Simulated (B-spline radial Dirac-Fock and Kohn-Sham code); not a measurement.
Neutral copernicium, N2 (4p1/2) edge at 2776.1 eV (a computed orbital energy). Level of theory: the first Born approximation on oscillator strengths in a Dirac–Hartree–Slater potential with a Latter tail, continuum alone (no white lines or fine structure); calculated with a B-spline radial code.

Predict the main features of the following plot. Energy-differential cross section of an inner-shell edge in electron energy loss, for the beam voltage and collection angle in the key.

The spectrum shows a delayed maximum about 40 eV above the edge: 0.014 b/eV just above threshold, 0.016 b/eV at most and 0.013 b/eV 300 eV higher, for 60 kV, 20 mrad. Integrated over the first 100 eV that is 1.53 b. For 100 kV, 10 mrad the peak is 0.0070 b/eV. For 300 kV, 5 mrad the peak is 0.0062 b/eV.

Here it is:

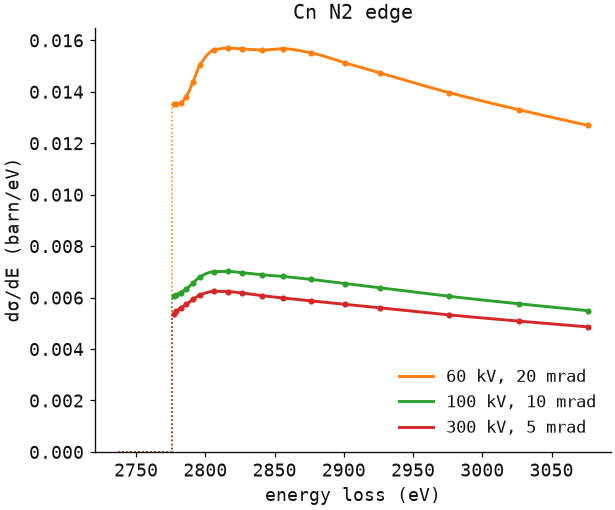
